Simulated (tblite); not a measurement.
**Geometry relaxation of C$_{3}$H$_{11}$NOSi$_{4}$ (part 1 of 3)**

The run: geometry relaxation of C$_{3}$H$_{11}$NOSi$_{4}$. Method and program: GFN2-xTB geometry optimisation, gas phase (tblite 0.8.0).

It belongs to a series of runs on one base structure; here: constitutional isomer.

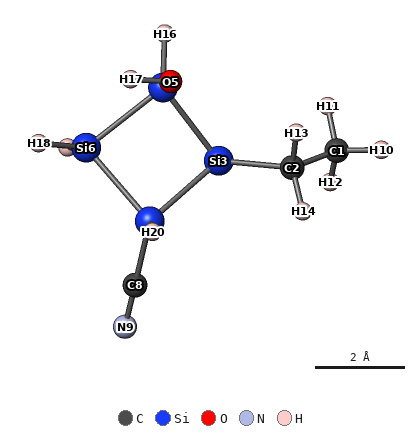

The starting structure (ball-and-stick view, seen at a tilt; atoms are numbered from 1 in the order of the input).

## Results in brief

```json
{"quantity": "outcome", "value": "converged"}
{"quantity": "total energy", "value": "−703.7784 eV"}
{"quantity": "hardware", "value": "1 CPU thread, shared host"}
{"quantity": "wall time", "value": "2.4 s"}
{"quantity": "peak memory", "value": "0.18 GiB"}
```

## Input file
```
{"job": {"kind": "relax", "xc": "GFN2-xTB", "basis": "xTB"}, "charge": 0, "multiplicity": 1}
C      3.072500    -0.077200    -0.538600
C      1.932500    -0.435600     0.411300
Si     0.363700    -0.008400    -0.415600
Si    -0.773500     1.711500     0.481400
O     -0.739300     1.665200     2.199700
Si    -2.617900     0.616200    -0.202900
Si    -1.414700    -1.246900     0.097000
C     -1.825800    -2.548000    -1.057700
N     -2.102100    -3.391800    -1.812300
H      4.041200    -0.224200    -0.050400
H      3.019200     0.984600    -0.844000
H      2.915800    -0.689200    -1.434800
H      2.044000     0.262500     1.288800
H      2.014800    -1.488100     0.761000
H      0.450700     0.161800    -1.867700
H     -0.528500     2.991000    -0.142500
H     -1.669700     1.790600     2.552700
H     -3.762400     0.760300     0.675100
H     -2.913200     0.806800    -1.639100
H     -1.512500    -1.630300     1.535600
```

The first line tells a small driver script what to run in tblite; the rest is the geometry in Å.

Launch command:
```bash
OMP_NUM_THREADS=1 python <driver script> task.json out
```

## Log
```
step      E/eV     max force
  0    -702.29170    3.643
  1    -702.41107    9.223
  2    -702.67861    2.371
  3    -702.80335    1.647
  4    -702.88999    0.661
  5    -703.09423    1.857
  6    -703.20263    1.166
  7    -703.25747    0.566
  8    -703.30555    0.583
  9    -703.35544    0.654
 10    -703.39875    0.606
 11    -703.43484    0.473
 12    -703.45657    0.317
 13    -703.47259    0.336
 14    -703.48988    0.365
 15    -703.50595    0.403
 16    -703.51888    0.305
 17    -703.52684    0.184
 18    -703.53229    0.169
 19    -703.53843    0.196
 20    -703.54454    0.215
 21    -703.54956    0.193
 22    -703.55364    0.139
 23    -703.55759    0.134
 24    -703.56222    0.164
 25    -703.56701    0.192
 26    -703.57056    0.162
 27    -703.57309    0.129
 28    -703.57563    0.117
 29    -703.57862    0.153
 30    -703.58234    0.197
 31    -703.58579    0.190
 32    -703.58795    0.226
 33    -703.59016    0.095
 34    -703.59189    0.106
 35    -703.59360    0.120
 36    -703.59525    0.100
 37    -703.59675    0.108
 38    -703.59825    0.118
 39    -703.60010    0.128
 40    -703.60228    0.160
 41    -703.60439    0.123
 42    -703.60622    0.098
 43    -703.60815    0.116
 44    -703.61086    0.196
 45    -703.61460    0.239
 46    -703.61826    0.202
 47    -703.62002    0.297
 48    -703.62255    0.115
 49    -703.62445    0.135
 50    -703.62819    0.214
 51    -703.63206    0.215
 52    -703.63591    0.161
 53    -703.63863    0.153
 54    -703.64136    0.123
 55    -703.64440    0.126
 56    -703.64704    0.099
 57    -703.64899    0.086
 58    -703.65071    0.140
 59    -703.65253    0.173
 60    -703.65504    0.157
 61    -703.66018    0.149
 62    -703.66262    0.122
 63    -703.66596    0.120
 64    -703.66856    0.112
 65    -703.67109    0.097
 66    -703.67334    0.128
 67    -703.67561    0.123
 68    -703.67830    0.150
 69    -703.68154    0.156
 70    -703.68639    0.142
 71    -703.68845    0.173
 72    -703.69049    0.101
 73    -703.69272    0.132
 74    -703.69532    0.129
 75    -703.69776    0.135
 76    -703.69995    0.099
 77    -703.70177    0.101
 78    -703.70370    0.152
 79    -703.70567    0.100
 80    -703.70727    0.123
 81    -703.70933    0.105
 82    -703.71145    0.141
 83    -703.71349    0.132
 84    -703.71490    0.116
 85    -703.71618    0.120
 86    -703.71742    0.126
 87    -703.71933    0.092
 88    -703.72061    0.104
 89    -703.72229    0.138
 90    -703.72374    0.122
 91    -703.72473    0.069
 92    -703.72527    0.053
 93    -703.72568    0.074
 94    -703.72614    0.101
 95    -703.72676    0.071
 96    -703.72759    0.089
 97    -703.72871    0.101
 98    -703.73000    0.116
 99    -703.73138    0.142
100    -703.73240    0.071
101    -703.73348    0.114
102    -703.73455    0.109
103    -703.73593    0.106
104    -703.73722    0.125
105    -703.73834    0.077
106    -703.73907    0.076
107    -703.73981    0.087
108    -703.74046    0.063
109    -703.74125    0.072
110    -703.74186    0.081
111    -703.74254    0.064
112    -703.74320    0.052
113    -703.74391    0.051
114    -703.74446    0.055
115    -703.74484    0.045
116    -703.74518    0.060
117    -703.74564    0.046
118    -703.74618    0.053
119    -703.74663    0.047
120    -703.74691    0.062
121    -703.74715    0.082
122    -703.74743    0.075
123    -703.74778    0.088
124    -703.74818    0.049
125    -703.74860    0.066
126    -703.74912    0.061
127    -703.74977    0.080
128    -703.75058    0.078
129    -703.75132    0.062
130    -703.75211    0.095
131    -703.75284    0.073
132    -703.75372    0.064
133    -703.75431    0.056
134    -703.75480    0.064
135    -703.75513    0.055
136    -703.75570    0.044
137    -703.75604    0.067
138    -703.75643    0.068
139    -703.75676    0.052
140    -703.75713    0.045
141    -703.75760    0.073
142    -703.75802    0.077
143    -703.75841    0.046
144    -703.75867    0.030
145    -703.75887    0.033
146    -703.75909    0.058
147    -703.75938    0.061
148    -703.75969    0.077
149    -703.75999    0.038
150    -703.76031    0.074
151    -703.76065    0.048
152    -703.76103    0.044
153    -703.76128    0.039
154    -703.76166    0.046
155    -703.76217    0.056
156    -703.76304    0.075
157    -703.76421    0.082
158    -703.76556    0.101
159    -703.76659    0.101
160    -703.76800    0.096
161    -703.76887    0.072
162    -703.76972    0.049
163    -703.77023    0.051
164    -703.77112    0.069
165    -703.77193    0.075
166    -703.77256    0.067
167    -703.77298    0.055
168    -703.77328    0.038
169    -703.77362    0.075
170    -703.77383    0.085
171    -703.77412    0.081
172    -703.77441    0.076
173    -703.77480    0.064
174    -703.77529    0.065
175    -703.77580    0.051
176    -703.77612    0.030
177    -703.77624    0.025
178    -703.77633    0.026
179    -703.77641    0.037
180    -703.77650    0.040
181    -703.77655    0.028
182    -703.77660    0.014
183    -703.77666    0.017
184    -703.77674    0.038
185    -703.77683    0.053
186    -703.77692    0.049
187    -703.77699    0.038
188    -703.77705    0.020
189    -703.77711    0.020
190    -703.77718    0.025
191    -703.77726    0.019
192    -703.77734    0.028
193    -703.77745    0.032
194    -703.77755    0.026
195    -703.77762    0.017
196    -703.77768    0.018
197    -703.77773    0.024
198    -703.77779    0.020
199    -703.77785    0.018
200    -703.77790    0.018
201    -703.77797    0.025
202    -703.77807    0.037
203    -703.77817    0.034
204    -703.77825    0.026
205    -703.77830    0.023
206    -703.77835    0.021
207    -703.77840    0.021
208    -703.77843    0.011
209    -703.77844    0.008
```

## Trajectory as extended XYZ (Å, eV, eV/Å), 24 of the 210 frames kept, from step=0 to step=209
```
20
Properties=species:S:1:pos:R:3:forces:R:3 step=0 energy=-702.29170
C     3.0725   -0.0772   -0.5386   -0.0850   0.0590  -0.1000
C     1.9325   -0.4356    0.4113    1.8380   0.3410   1.3530
Si    0.3637   -0.0084   -0.4156    0.5610   0.1680  -0.8180
Si   -0.7735    1.7115    0.4814    0.2950   1.3310   1.6570
O    -0.7393    1.6652    2.1997   -1.9170   0.4170  -1.2550
Si   -2.6179    0.6162   -0.2029   -1.7590   0.7140  -0.5720
Si   -1.4147   -1.2469    0.0970   -0.3730  -1.0170   1.6510
C    -1.8258   -2.5480   -1.0577   -0.9100  -2.9290  -1.9650
N    -2.1021   -3.3918   -1.8123    0.4500   1.3640   1.0830
H     4.0412   -0.2242   -0.0504   -0.1280  -0.2060  -0.4300
H     3.0192    0.9846   -0.8440   -0.0480  -0.5140   0.1830
H     2.9158   -0.6892   -1.4348    0.6900   0.1540   0.1770
H     2.0440    0.2625    1.2888   -0.1200  -0.9590  -0.3930
H     2.0148   -1.4881    0.7610    0.0690   0.7410  -0.1830
H     0.4507    0.1618   -1.8677    0.1460  -0.0140  -0.1620
H    -0.5285    2.9910   -0.1425    0.0800   0.6700   0.2270
H    -1.6697    1.7906    2.5527    1.8790  -0.1690  -0.3310
H    -3.7624    0.7603    0.6751   -0.5370   0.0740  -0.0390
H    -2.9132    0.8068   -1.6391   -0.1670   0.0780   0.3720
H    -1.5125   -1.6303    1.5356    0.0360  -0.3010  -0.4540
20
Properties=species:S:1:pos:R:3:forces:R:3 step=9 energy=-703.35544
C     3.1608   -0.0810   -0.5322    0.0650  -0.0230   0.0210
C     2.0358   -0.4043    0.4530    0.0180  -0.1440  -0.4420
Si    0.3605   -0.0017   -0.4018    0.0530  -0.0250   0.5020
Si   -0.8428    1.8702    0.3808   -0.1670  -0.1390  -0.1000
O    -0.7984    1.7535    2.0235    0.4460   0.0180  -0.1210
Si   -2.7926    0.6788   -0.1687    0.2910  -0.1890   0.0180
Si   -1.5398   -1.3392    0.1295    0.0700   0.3540  -0.1040
C    -1.8978   -2.7712   -1.0085   -0.1400  -0.1030  -0.4690
N    -2.1154   -3.4594   -1.9097    0.1240   0.2380   0.5960
H     4.1638   -0.2620   -0.1312   -0.2350   0.1630   0.1200
H     3.0635    0.9638   -0.8333    0.2580  -0.1000   0.0110
H     3.0787   -0.6977   -1.4317   -0.1090   0.0870   0.1450
H     2.1278    0.1704    1.3736    0.0930   0.1440  -0.0820
H     2.0987   -1.4489    0.7556   -0.0110  -0.1030  -0.0740
H     0.5300    0.1367   -1.8626    0.1110  -0.1060   0.0210
H    -0.5094    3.2580   -0.0047   -0.1320  -0.0710   0.1490
H    -1.5394    1.8244    2.6096   -0.1690   0.1350   0.0330
H    -4.0069    0.8066    0.6355   -0.2200   0.0600  -0.0680
H    -3.0547    0.8526   -1.5993   -0.2660   0.0040   0.0310
H    -1.5275   -1.8387    1.5196   -0.0800  -0.2000  -0.1870
20
Properties=species:S:1:pos:R:3:forces:R:3 step=18 energy=-703.53229
C     3.2053   -0.0812   -0.5393    0.0100   0.0130   0.0680
C     2.0744   -0.4075    0.4304    0.0100  -0.0060  -0.0240
Si    0.3791    0.0310   -0.3301   -0.0400  -0.1330   0.0890
Si   -0.8842    1.8828    0.3606   -0.0740   0.0270   0.0120
O    -0.7241    1.7775    1.9989   -0.0180  -0.0930   0.0250
Si   -2.8529    0.6760   -0.1585    0.1050  -0.0840   0.0020
Si   -1.5380   -1.3035    0.1152   -0.0810   0.1280  -0.0370
C    -1.9255   -2.7023   -1.0503    0.0520  -0.0460  -0.0670
N    -2.1152   -3.5275   -1.8274   -0.0280   0.0600   0.0650
H     4.1716   -0.2637   -0.0701    0.0190   0.0120  -0.0790
H     3.1560    0.9654   -0.8391    0.0710  -0.0470  -0.0010
H     3.1284   -0.6974   -1.4363    0.0360   0.0660   0.1010
H     2.2044    0.1602    1.3537    0.0470  -0.0220  -0.0010
H     2.1364   -1.4631    0.7016   -0.0400   0.0100   0.0100
H     0.5971    0.0585   -1.7841    0.0150   0.0030  -0.1680
H    -0.6013    3.2979    0.0742   -0.0840   0.0150  -0.1040
H    -1.4639    1.9179    2.5789    0.0220   0.1110   0.0980
H    -4.1231    0.8384    0.5700    0.0550   0.0010   0.0600
H    -3.2376    0.8580   -1.5645   -0.0230  -0.0060   0.0090
H    -1.5922   -2.0068    1.4132   -0.0540  -0.0100  -0.0590
20
Properties=species:S:1:pos:R:3:forces:R:3 step=27 energy=-703.57309
C     3.2446   -0.0794   -0.5249   -0.0280   0.0020   0.0440
C     2.0986   -0.4049    0.4296   -0.0250   0.0020   0.0180
Si    0.3910    0.0229   -0.3277   -0.0610  -0.0480   0.0830
Si   -0.9001    1.8737    0.3592   -0.0770   0.0240   0.0300
O    -0.7528    1.7252    1.9957    0.0740   0.0090   0.0060
Si   -2.8632    0.6826   -0.1598    0.0190  -0.0620  -0.0070
Si   -1.5645   -1.2855    0.0863    0.0540  -0.0060  -0.0150
C    -1.9103   -2.6879   -1.0845   -0.0610  -0.0780  -0.0760
N    -2.1405   -3.5479   -1.8103    0.0260   0.0370  -0.0220
H     4.2134   -0.2668   -0.0622   -0.0390  -0.0640   0.0010
H     3.2186    0.9693   -0.8191   -0.0270  -0.0340  -0.0110
H     3.1630   -0.6912   -1.4224    0.0580   0.0590   0.0250
H     2.2323    0.1429    1.3638   -0.0030   0.0300  -0.0020
H     2.1358   -1.4642    0.6932    0.0470   0.0000  -0.0270
H     0.6083    0.0346   -1.7906    0.0080   0.0390  -0.0370
H    -0.7201    3.2989    0.0277   -0.0050  -0.0210   0.0170
H    -1.3830    2.0560    2.6302    0.0470   0.0670  -0.1000
H    -4.1015    0.8361    0.6198    0.0170  -0.0130   0.0510
H    -3.3062    0.8509   -1.5486   -0.0200   0.0160  -0.0090
H    -1.6686   -2.0549    1.3417   -0.0030   0.0410   0.0300
20
Properties=species:S:1:pos:R:3:forces:R:3 step=36 energy=-703.59525
C     3.2576   -0.0781   -0.5082   -0.0200  -0.0120   0.0350
C     2.1028   -0.4078    0.4343   -0.0300  -0.0110   0.0050
Si    0.3880    0.0143   -0.3179   -0.0390  -0.0490   0.0590
Si   -0.9282    1.8558    0.3490    0.0060   0.0320  -0.0100
O    -0.7343    1.7262    1.9817    0.0070   0.0690   0.0120
Si   -2.8779    0.6403   -0.1587    0.0360   0.0710   0.0090
Si   -1.5719   -1.3144    0.0522    0.0670  -0.0020   0.0120
C    -1.9326   -2.7142   -1.1206   -0.0060  -0.0640  -0.0760
N    -2.1477   -3.5598   -1.8683    0.0130   0.0660   0.0290
H     4.2142   -0.2936   -0.0328   -0.0060   0.0250  -0.0050
H     3.2435    0.9737   -0.7902    0.0090  -0.0270   0.0160
H     3.1925   -0.6751   -1.4164   -0.0220   0.0310   0.0170
H     2.2304    0.1410    1.3695   -0.0050   0.0110  -0.0080
H     2.1578   -1.4671    0.6944   -0.0290  -0.0070  -0.0040
H     0.6083    0.0577   -1.7778    0.0240   0.0090  -0.0870
H    -0.7891    3.2890    0.0185    0.0210  -0.0670  -0.0080
H    -1.2862    2.1958    2.6012    0.0380   0.0020  -0.0280
H    -4.0661    0.8109    0.6892   -0.0380  -0.0450   0.0050
H    -3.3565    0.8601   -1.5291   -0.0460  -0.0110   0.0270
H    -1.7099   -2.0440    1.3271    0.0180  -0.0190  -0.0010
20
Properties=species:S:1:pos:R:3:forces:R:3 step=45 energy=-703.61460
C     3.2525   -0.0787   -0.4678   -0.0050  -0.0060  -0.0080
C     2.0825   -0.4205    0.4507   -0.0240   0.0060  -0.0460
Si    0.3836   -0.0205   -0.3489   -0.0700   0.0800   0.2140
Si   -0.9127    1.8354    0.3384   -0.0230   0.0910  -0.0370
O    -0.6739    1.8095    1.9687    0.0340  -0.0180  -0.0420
Si   -2.8859    0.6299   -0.1240    0.0190  -0.0590  -0.0050
Si   -1.5719   -1.3408    0.0170   -0.0070   0.0250   0.0290
C    -1.9191   -2.7288   -1.1746   -0.0790  -0.1070  -0.1820
N    -2.1567   -3.5399   -1.9550    0.0720   0.1440   0.1490
H     4.2082   -0.3103    0.0027   -0.0460  -0.0070   0.0230
H     3.2505    0.9798   -0.7230   -0.0110   0.0000   0.0250
H     3.1860   -0.6453   -1.3940    0.0120  -0.0170  -0.0110
H     2.1889    0.1381    1.3831   -0.0450  -0.0520   0.0000
H     2.1287   -1.4811    0.7104    0.0390   0.0400   0.0180
H     0.6283    0.0805   -1.7980    0.0430  -0.0280  -0.1310
H    -0.8047    3.2567   -0.0549    0.0160  -0.0800  -0.0280
H    -1.1571    2.3669    2.5712   -0.0040   0.0020  -0.0120
H    -4.0585    0.7042    0.7581   -0.0150   0.0010   0.0690
H    -3.4707    0.8538   -1.4543    0.0480   0.0020   0.0260
H    -1.7033   -2.0783    1.2913    0.0460  -0.0170  -0.0520
```

Hardware: one thread of Arm Neoverse V2. The machine was shared with other jobs.
